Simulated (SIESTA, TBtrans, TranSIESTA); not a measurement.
# 3 layers of graphene between Ni(111) leads, 2.1 Å off each face: electron transport, part 3 of 4

How much does the conductance of 3 layers of graphene between Ni(111) leads, 2.1 Å off each face change when one lead's moments are turned? The current runs along the third cell vector; the first and last atoms are layers of the leads.

SIESTA 5.4.2, TranSIESTA 5.4.2 and TBtrans 5.4.2; LDA, numerical atomic orbitals (SZP), PseudoDojo norm-conserving files converted to PSML; Green functions with half-infinite leads (the session's first sound run).

So far. Step 2 (One principal layer of the lead): SIESTA lists orbital radii in bohr. The longest on the lead's atoms, 6.13 bohr, is 3.24 Å, so two such orbitals overlap up to 6.49 Å; the nearest atoms of layers two apart are 14.30 Å apart. The projectors of the pseudopotentials let the Hamiltonian reach a little farther than the overlap. Step 3 (The junction at zero bias, case parallel): The open region is not held to a fixed charge; it ends 1.9e-5 electron under neutrality, which is small.

### 4. Transmission at zero bias, case parallel

This step: LDA, numerical atomic orbitals (SZP), PseudoDojo norm-conserving files converted to PSML; open system by non-equilibrium Green functions (TBtrans 5.4.2).

T(E) comes from the Green function of the saved Hamiltonian with both leads attached, energy by energy.

TBT.fdf

```
TS.Voltage 0 eV
%block TBT.k
  20 0 0 0.0
  0 20 0 0.0
  0 0 1 0.0
%endblock TBT.k
%block TBT.Contour.line
  from -1.02 eV to 1.02 eV
  delta 0.04 eV
  method mid-rule
%endblock TBT.Contour.line
TBT.T.Bulk true
TBT.DOS.Gf true
TBT.T.Eig 0
TBT.Elecs.Eta 0.0001 eV
%include DEV.fdf
```

On the command line:

```
$ OMP_NUM_THREADS=1 mpirun -n 4 tbtrans TBT.fdf > parallel.tbt0.out
```

What it wrote:

```text
[set-up: chosen lines alone; mixer, timer, moment and ruler lines and repeats of a warning are left out throughout]
                           *  WELCOME TO TBtrans  *
reinit: Reading from file TBT.fdf
reinit: System Label: DEV
tbt: Number of transport k-points = 202
tbt: Electronic temperature (reference)             =  300.0000 K
tbt: No applied bias
tbt:           >> Electrodes <<
tbt: >> Left
tbt:   Chemical shift                               =    0.000000 eV
tbt:   Electronic temperature                       =  300.000000 K
tbt:   Electrode self-energy imaginary Eta          =  0.1000E-03 eV
tbt: >> Right
tbt:   Chemical shift                               =    0.000000 eV
tbt:   Electronic temperature                       =  300.000000 K
tbt:   Electrode self-energy imaginary Eta          =  0.1000E-03 eV
ts:              >> TBtrans contour <<
 Left principal cell is perfect!
 Right principal cell is perfect!
Region (13): [A]-device
  [ 7 -- 19 ]
  [ 1 -- 6 ]
  [ 7 -- 9 ]
  [ 20 -- 25 ]
  [ 17 -- 19 ]
Region (5): [TRI] device region
tbt: [memory] sum of electrode and sparse: 5.787 MB
tbt: Estimated file size of DEV.TBT_UP.nc: 11.958 MB
[...]
Currents (ensure entire Fermi function window):
Left -> Right, V [V] / I [A]:  0.00000     V /  0.00000     A
Left -> Right, V [V] / P [W]:  0.00000     V /  0.00000     W
[...]
tbt: Estimated file size of DEV.TBT_DN.nc: 11.958 MB
[...]
Currents (ensure entire Fermi function window):
Left -> Right, V [V] / I [A]:  0.00000     V /  0.00000     A
Left -> Right, V [V] / P [W]:  0.00000     V /  0.00000     W
```

The job ended after 4.2 min (4 MPI ranks of Arm Neoverse V1, shared host; peak memory 0.27 GiB).

Numbers from this step:

* transmission of spin up: 4.02e-4
* transmission of spin down: 0.02466
* open channels, spin up: 0.6370
* open channels, spin down: 1.889
* conductance: 0.01207 G₀
* conductance per area: 1.74e13 S/m²

Each spin. Transmission against energy, zero at the Fermi level:

```csv
energy (eV),up,down
-1.000,4.0e-4,2.9e-4
-0.880,5.6e-4,2.3e-4
-0.760,5.7e-4,3.3e-4
-0.640,0.00128,3.1e-4
-0.520,0.00634,2.8e-4
-0.480,0.0184,5.8e-4
-0.400,4.0e-4,4.5e-4
-0.280,3.7e-4,3.4e-4
-0.160,3.9e-4,0.00122
-0.040,3.9e-4,0.0154
0.000,4.0e-4,0.0247
0.040,4.1e-4,0.0295
0.160,5.4e-4,0.0109
0.280,6.0e-4,0.00122
0.400,2.9e-4,3.6e-4
0.520,2.9e-4,4.8e-4
0.640,6.2e-4,5.6e-4
0.760,0.00228,7.3e-4
0.800,0.00960,0.00135
0.880,0.00859,0.00632
0.960,0.0243,0.0164
1.000,0.0155,0.0196
```

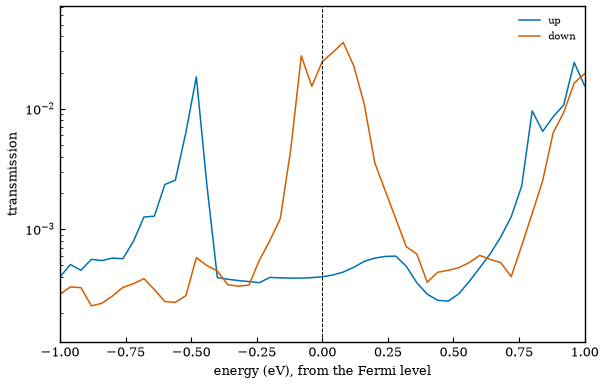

Transmission against energy.

At the mean Fermi level; k in fractions of b1, b2. Transmission by k, spin up, the first 40 of 202 rows:

```csv
k1,k2,weight,t
-0.45,3.32e-17,0.005,0.001106
-0.4,4.54e-17,0.005,2.41e-5
-0.35,-1.37e-17,0.005,2.44e-4
-0.3,-1.43e-18,0.005,5.37e-4
-0.25,1.05e-17,0.005,7.61e-4
-0.2,2.27e-17,0.005,8.59e-4
-0.15,-7.17e-19,0.005,7.63e-4
-0.1,1.14e-17,0.005,4.15e-4
-0.05,5.68e-18,0.005,1.48e-12
0,0,0.0025,2.12e-15
0.5,-2.10e-17,0.0025,0.003467
-0.45,0.05,0.005,0.0023
-0.4,0.05,0.005,2.54e-4
-0.35,0.05,0.005,1.00e-4
-0.3,0.05,0.005,3.79e-4
-0.25,0.05,0.005,6.53e-4
-0.2,0.05,0.005,8.30e-4
-0.15,0.05,0.005,8.56e-4
-0.1,0.05,0.005,6.69e-4
-0.05,0.05,0.005,2.88e-4
0,0.05,0.005,1.48e-12
0.05,0.05,0.005,1.48e-12
0.1,0.05,0.005,2.88e-4
0.15,0.05,0.005,6.69e-4
0.2,0.05,0.005,8.56e-4
0.25,0.05,0.005,8.30e-4
0.3,0.05,0.005,6.53e-4
0.35,0.05,0.005,3.79e-4
0.4,0.05,0.005,1.00e-4
0.45,0.05,0.005,2.54e-4
0.5,0.05,0.005,0.0023
-0.45,0.1,0.005,7.06e-13
-0.4,0.1,0.005,1.53e-12
-0.35,0.1,0.005,7.51e-5
-0.3,0.1,0.005,1.75e-4
-0.25,0.1,0.005,4.76e-4
-0.2,0.1,0.005,7.31e-4
-0.15,0.1,0.005,8.68e-4
-0.1,0.1,0.005,8.53e-4
-0.05,0.1,0.005,6.69e-4
```

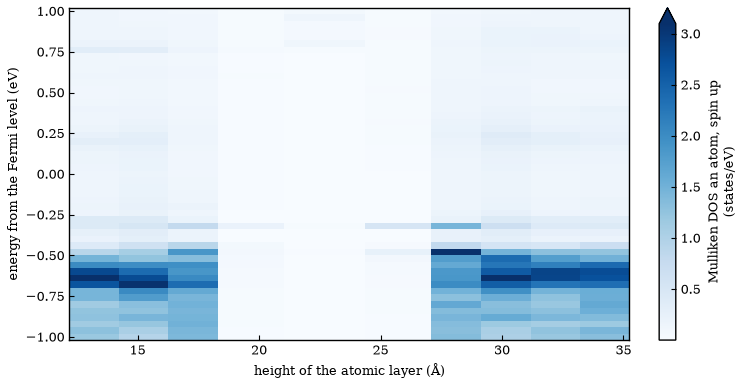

Mulliken DOS an atom, spin up over height of the atomic layer and energy from the Fermi level.

At the mean Fermi level; k in fractions of b1, b2. Transmission by k, spin down, the first 40 of 202 rows:

```csv
k1,k2,weight,t
-0.45,3.32e-17,0.005,5.07e-5
-0.4,4.54e-17,0.005,6.17e-5
-0.35,-1.37e-17,0.005,4.01e-4
-0.3,-1.43e-18,0.005,6.63e-4
-0.25,1.05e-17,0.005,8.89e-4
-0.2,2.27e-17,0.005,0.001027
-0.15,-7.17e-19,0.005,0.001007
-0.1,1.14e-17,0.005,7.25e-4
-0.05,5.68e-18,0.005,2.10e-4
0,0,0.0025,6.02e-10
0.5,-2.10e-17,0.0025,1.47e-4
-0.45,0.05,0.005,7.99e-4
-0.4,0.05,0.005,7.19e-4
-0.35,0.05,0.005,4.08e-4
-0.3,0.05,0.005,8.02e-4
-0.25,0.05,0.005,8.00e-4
-0.2,0.05,0.005,9.73e-4
-0.15,0.05,0.005,0.001035
-0.1,0.05,0.005,9.11e-4
-0.05,0.05,0.005,5.76e-4
0,0.05,0.005,2.10e-4
0.05,0.05,0.005,2.10e-4
0.1,0.05,0.005,5.76e-4
0.15,0.05,0.005,9.11e-4
0.2,0.05,0.005,0.001035
0.25,0.05,0.005,9.73e-4
0.3,0.05,0.005,8.00e-4
0.35,0.05,0.005,8.02e-4
0.4,0.05,0.005,4.08e-4
0.45,0.05,0.005,7.19e-4
0.5,0.05,0.005,8.00e-4
-0.45,0.1,0.005,5.88e-4
-0.4,0.1,0.005,0.006313
-0.35,0.1,0.005,1.89e-5
-0.3,0.1,0.005,0.002092
-0.25,0.1,0.005,0.001478
-0.2,0.1,0.005,9.28e-4
-0.15,0.1,0.005,0.001022
-0.1,0.1,0.005,0.00101
-0.05,0.1,0.005,9.11e-4
```

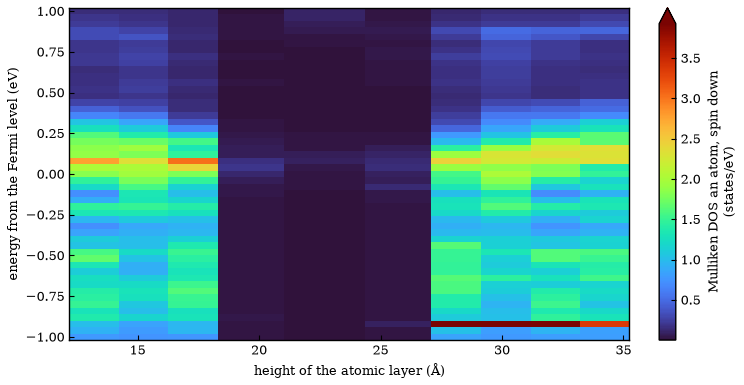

Mulliken DOS an atom, spin down over height of the atomic layer and energy from the Fermi level.

Each spin. Table of open channels of the lead by energy, zero at the Fermi level:

```csv
energy (eV),up,down
-1.000,1.71,1.12
-0.800,1.80,1.53
-0.600,1.99,1.44
-0.400,0.577,1.46
-0.200,0.637,1.68
0.000,0.637,1.89
0.200,0.697,1.44
0.400,0.756,0.681
0.600,0.757,0.637
0.800,0.772,0.667
1.000,0.787,0.727
```

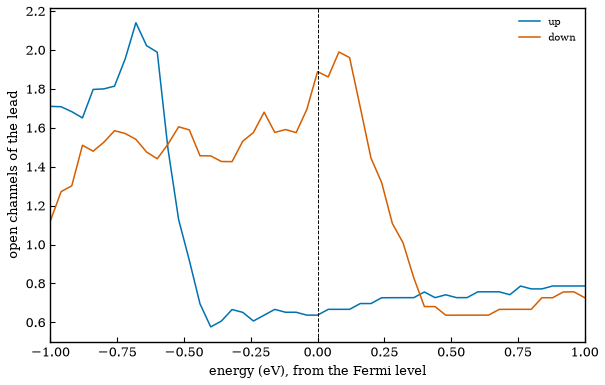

Open channels of the lead, plotted against energy.

Each spin; device region. The density of states by energy, zero at the Fermi level; read off at these points; values in states/eV:

```csv
energy (eV),up,down
-1.000,8.54,5.57
-0.880,10.1,8.82
-0.760,10.5,9.38
-0.640,18.9,9.68
-0.520,11.8,9.98
-0.400,1.64,7.83
-0.320,6.20,6.08
-0.280,2.41,7.25
-0.160,1.23,8.56
-0.040,1.08,10.9
0.000,1.07,12.9
0.040,1.18,14.1
0.160,1.55,13.4
0.280,1.56,6.83
0.400,1.27,2.52
0.520,1.01,1.30
0.640,1.09,1.25
0.760,1.73,1.55
0.880,1.37,2.73
1.000,1.16,1.28
```

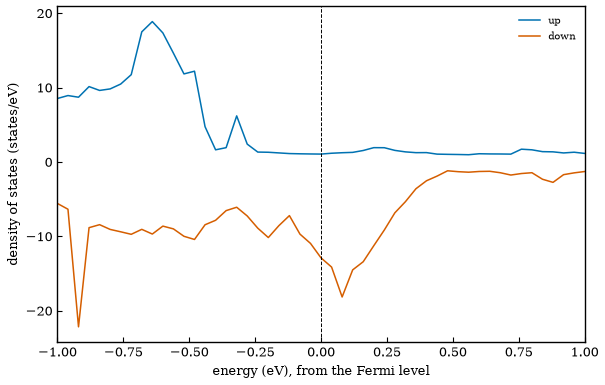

Density of states, plotted against energy. Down spins are drawn negative.

The conductance is 0.0121 G0. By hand: With G0 = 2e²/h = 77.48 µS, G = 0.0121 × 77.48 µS = 0.935 µS, a resistance of 1.07 MΩ a cell. Per area that is a resistance of 0.0574 Ω µm². The largest transmission for spin up lies at k = (0.50, -0.00), 0.0035. The largest transmission for spin down lies at k = (-0.45, 0.40), 0.37.

### 5. The second electrode, moments turned, case antiparallel

This step: LDA, numerical atomic orbitals (SZP), PseudoDojo norm-conserving files converted to PSML; periodic bulk run (SIESTA 5.4.2).

System of this step: principal layer of the right lead, moments turned. Symmetry: Fm-3m, No. 225, cubic system. The conventional cell has a = 3.520 Å, b = 3.520 Å, c = 3.520 Å, α = 90.00°, β = 90.00°, γ = 90.00°. Nearest to Ni lie 12 Ni at 2.49 Å.

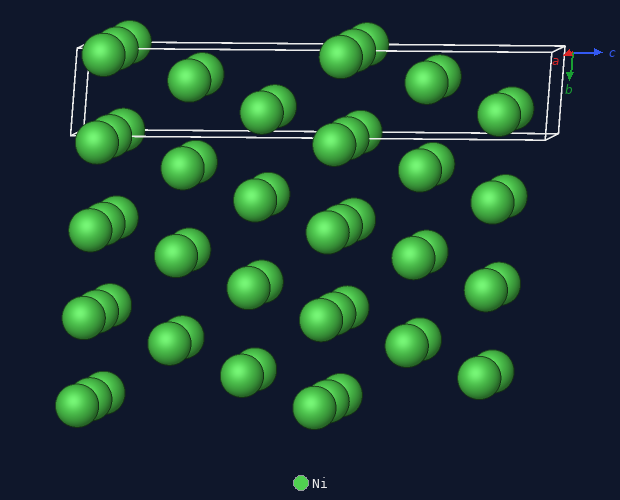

The cell of this step (nickel green). 2×4×1 cells are drawn. Some periodic images of atoms are drawn too.

With opposed moments the two leads differ, so the upper one needs an electrode run of its own, started with the moments turned.

ELECR.fdf

```
SystemLabel ELECR
NumberOfAtoms 6
NumberOfSpecies 2
%block ChemicalSpeciesLabel
  1 28 Ni
  2 6 C
%endblock ChemicalSpeciesLabel
LatticeConstant 1.0 Ang
%block LatticeVectors
  2.489016 0.000000 0.000000
  1.244508 2.155551 0.000000
  0.000000 0.000000 12.193638
%endblock LatticeVectors
AtomicCoordinatesFormat Ang
%block AtomicCoordinatesAndAtomicSpecies
  0.000000 0.000000 1.016136 1
  1.244508 0.718517 3.048409 1
  2.489016 1.437034 5.080682 1
  0.000000 0.000000 7.112955 1
  1.244508 0.718517 9.145228 1
  2.489016 1.437034 11.177501 1
%endblock AtomicCoordinatesAndAtomicSpecies
%block DM.InitSpin
  1 -0.70
  2 -0.70
  3 -0.70
  4 -0.70
  5 -0.70
  6 -0.70
%endblock DM.InitSpin
XC.Functional LDA
XC.Authors PW92
PAO.BasisSize SZP
PAO.EnergyShift 0.01 Ry
PAO.SplitNorm 0.15
Mesh.Cutoff 300 Ry
ElectronicTemperature 300 K
Spin polarized
MaxSCFIterations 200
SCF.MustConverge true
SCF.DM.Tolerance 0.0001
SCF.H.Tolerance 0.001 eV
SCF.Mixer.Method Pulay
SCF.Mixer.Weight 0.05
SCF.Mixer.History 10
WriteMullikenPop 1
%block kgrid.MonkhorstPack
  10 0 0 0.0
  0 10 0 0.0
  0 0 8 0.0
%endblock kgrid.MonkhorstPack
Diag.ParallelOverK true
TS.HS.Save true
TS.DE.Save true
```

On the command line:

```
$ OMP_NUM_THREADS=1 mpirun -n 4 siesta ELECR.fdf > antiparallel.lead2.out
```

What it wrote:

```text
[set-up: chosen lines alone; mixer, timer, moment and ruler lines and repeats of a warning are left out throughout]
                           *  WELCOME TO SIESTA  *
reinit: Reading from file ELECR.fdf
reinit: System Label: ELECR
Semicore shell(s) with  8 electrons included in the valence for Ni
# WARNING: This information might be incomplete!
siesta: System type = bulk
initatomlists: Number of atoms, orbitals, and projectors:      6    78   108
redata: Spin configuration                          = collinear
redata: Mesh Cutoff                                 =   300.0000 Ry
redata: Max. number of SCF Iter                     =      200
Total number of electrons:   108.000000
siesta: k-grid: Number of k-points = 449
Attempting to read DM from file... Failed...
InitMesh: MESH = 24 x 24 x 128 = 73728
InitMesh: Mesh cutoff (required, used) =   300.000   304.548 Ry
[...]
iscf     Eharris(eV)        E_KS(eV)     FreeEng(eV)     dDmax    Ef(eV) dHmax(eV)
   scf:    1   -27351.744166   -27356.873196   -27356.895030  0.903784 -1.286167  7.878984
   scf:    2   -27359.665105   -27358.296647   -27358.318688  0.014843 -1.543023  6.949641
   scf:    3   -27364.722999   -27363.119528   -27363.143847  0.095621 -3.420211  0.231491
   scf:    4   -27363.136224   -27363.132577   -27363.156661  0.004498 -3.322605  0.302427
   scf:    5   -27363.133767   -27363.134409   -27363.158423  0.003817 -3.276093  0.290363
   scf:    6   -27363.143190   -27363.139594   -27363.163704  0.002124 -3.315966  0.076497
   scf:    7   -27363.140541   -27363.140140   -27363.164245  0.000592 -3.327884  0.034991
   scf:    8   -27363.140352   -27363.140266   -27363.164346  0.000418 -3.333409  0.023795
   scf:    9   -27363.140284   -27363.140289   -27363.164344  0.000375 -3.338023  0.015070
   scf:   10   -27363.140446   -27363.140368   -27363.164378  0.000394 -3.335484  0.006535
mix: Pulay -- inversion failed, > SVD [rank/size] 7 / 9
   scf:   11   -27363.140385   -27363.140377   -27363.164381  0.000059 -3.334778  0.003988
   scf:   12   -27363.140380   -27363.140379   -27363.164382  0.000026 -3.334206  0.001972
   scf:   13   -27363.140385   -27363.140382   -27363.164382  0.000024 -3.333807  0.002003
   scf:   14   -27363.140392   -27363.140387   -27363.164382  0.000033 -3.333299  0.000042
SCF Convergence by DM+H criterion
max |DM_out - DM_in|         :     0.0000332188
max |H_out - H_in|      (eV) :     0.0000417197
SCF cycle converged after 14 iterations
[...]
siesta: E_KS(eV) =           -27363.1404
[...]
Max    0.005872    constrained
[...]
siesta: Final energy (eV):
siesta:  Band Struct. =   -3995.305072
siesta:       Kinetic =   13001.910764
siesta:       Hartree =    7691.849340
siesta:         Edftu =       0.000000
siesta:       Eso     =       0.000000
siesta:    Ext. field =       0.000000
siesta:         Exch. =   -3212.631419
siesta:         Corr. =    -254.158078
siesta:     Bulk bias =       0.000000
siesta:   Exch.-corr. =   -3466.789497
siesta:  Ion-electron =  -28766.765674
siesta:       Ion-ion =  -15823.345320
siesta:       Ekinion =       0.000000
siesta: D3 dispersion =       0.000000
siesta:         Total =  -27363.140387
siesta:         Fermi =      -3.333299
[...]
WARNING: BASIS_ENTHALPY and BASIS_HARRIS_ENTHALPY files are deprecated. They will be removed in future releases.
[...]
Mulliken Atomic Populations:
Atom #   charge [q] valence [e]      Sz [e]  Species
     1     0.000007   17.999993   -0.706364  Ni
     2    -0.000014   18.000014   -0.706360  Ni
     3     0.000007   17.999993   -0.706364  Ni
     4     0.000007   17.999993   -0.706364  Ni
     5    -0.000014   18.000014   -0.706360  Ni
     6     0.000007   17.999993   -0.706364  Ni
-------------------------------------------
 Total     0.000000               -4.238174
[...]
Job completed
Job completed
```

Run time: 22 s. Hardware: 4 MPI ranks; peak memory 0.69 GiB.

Numbers from this step:

| Item | Value |
| --- | --- |
| orbitals | 78 |

(Continued in part 4 of 4.)

[Logs are printed without paths, hosts, clocks, repeated set-up lines and the standing remarks that a program may print on its own settings, such as how far it seeks lower states.]

[Hosts, paths, dates, database ids (printed as entryN), source tags and the programs' standing remarks are cut or masked in the printed files.]

[The hand estimate by Mott's formula is printed only where it lies within 25 % of the full integral.]
